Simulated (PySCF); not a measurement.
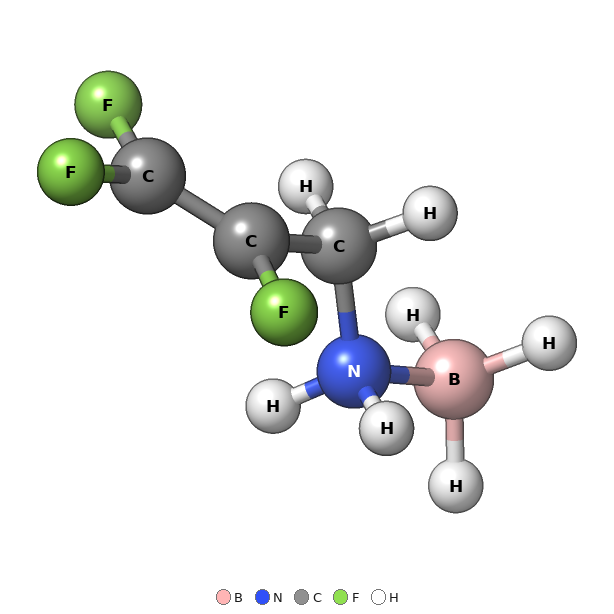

Computed geometry: GFN2-xTB optimisation. No frequency run is at hand to confirm it as a minimum. Method: B3LYP/pcJ-1, gas phase (PySCF 2.14.0).

Question: Give the LUMO energy (Kohn–Sham orbital) at this level.

Answer: −0.64 eV.

Question: What is the dipole moment?

Answer: 3.85 D.

Question: Estimate the HOMO energy (Kohn–Sham orbital).

Answer: −7.82 eV.

The geometry is semi-empirical. Around B such bond lengths and angles can be off by a tenth of an ångström or more and by several degrees, and values that hang on the shape move with them.

Cost: the B3LYP/pcJ-1 indirect spin-spin coupling run behind this (15 atoms in its input) took 2.6 min of wall time on one thread (processor not recorded).
